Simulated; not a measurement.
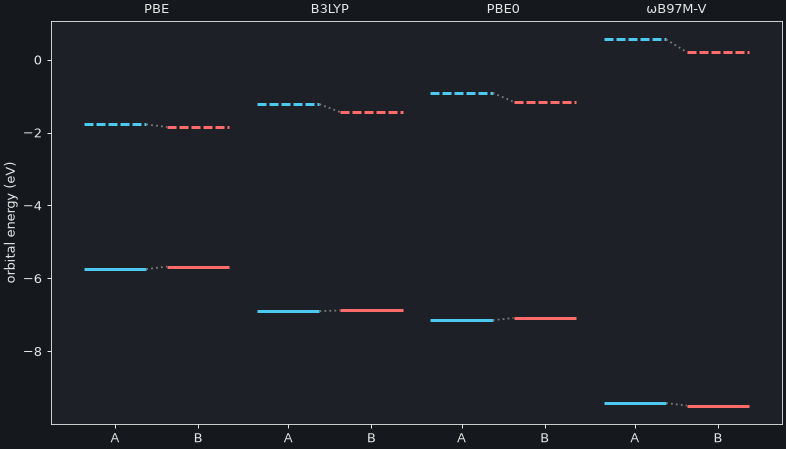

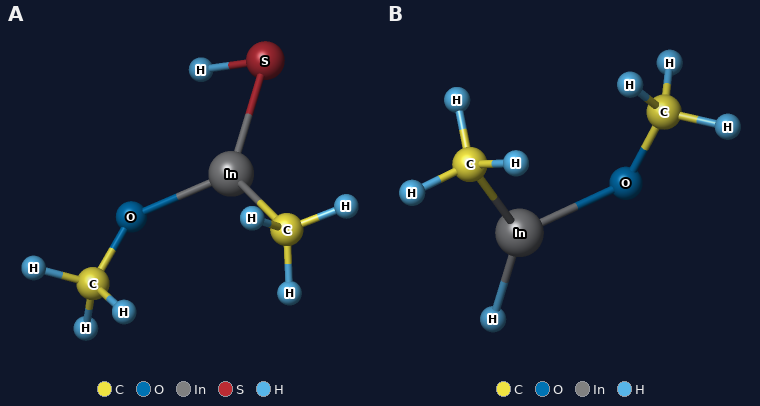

One change: A, C₂H₇InOS (SMILES C[O][In]([CH3])[SH]), becomes B, C₂H₇InO (SMILES C[O][InH][CH3]). SH on In is replaced by H. HOMO (solid) and LUMO (dashed) computed in def2-TZVPP at PBE0-D4/def2-TZVP geometries, both minima by their frequencies, gas phase. Empty levels above zero depend strongly on the basis.

### What does the change do to HOMO and LUMO?

PBE: the HOMO rises by 0.07 eV, the LUMO falls by 0.07 eV, and the separation goes from 3.97 to 3.83 eV. B3LYP: the HOMO rises by 0.02 eV, the LUMO falls by 0.22 eV, and the separation goes from 5.68 to 5.44 eV. PBE0: the HOMO rises by 0.06 eV, the LUMO falls by 0.24 eV, and the separation goes from 6.24 to 5.93 eV. ωB97M-V: the HOMO falls by 0.07 eV, the LUMO falls by 0.35 eV, and the separation goes from 9.98 to 9.70 eV.

### Do the functionals agree on the effect?

They agree on the larger shifts, and differ in sign only where the shift is under 0.1 eV; the HOMO shift lies between −0.07 and 0.07 eV and the LUMO shift between −0.35 and −0.07 eV, while the separations themselves differ by up to 6.0 eV between functionals.

Known limits of this run: core potentials past krypton; spin-orbit coupling is left out, and with In it can shift these values; one conformer of each flexible molecule.
